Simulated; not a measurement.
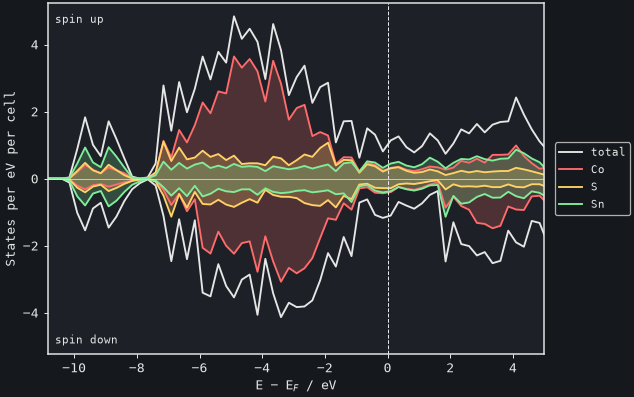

Density of states of Co3Sn2S2, space group P1 (No. 1), 7 atoms in the cell. DFT with r2SCAN, PAW plane waves, Ueff = 4.35 eV on Co d, spin-polarised, 4×4×4 k mesh, 500 eV cutoff. Energies are counted from the Fermi level. The partial curves are projected on Löwdin-orthogonalised atomic shells. Spin-down states are drawn negative.

It is a metal. The density of states at the Fermi level is about 2.1 per eV and cell (mean within 0.25 eV), or 0.3 per atom. By projected weight, the states within 0.3 eV of the Fermi level are Sn (40 %), Co (35 %) and S (25 %). At the Fermi level spin up gives about 0.98 and spin down about 1.1 states per eV, a polarisation (up − down)/(up + down) of about −0.1. The two spin channels differ: the cell has a net moment of 1.4 μB, with spin up in the majority. Local moments are larger (5.7 μB in all) and partly cancel.

This magnetic state lies 31 meV an atom above the lowest one found. The cell is at 22 GPa in this functional.

Time and hardware: the run behind this (7 atoms in its input) took 5.1 min of wall time on one thread (processor not recorded). The program was a development build.
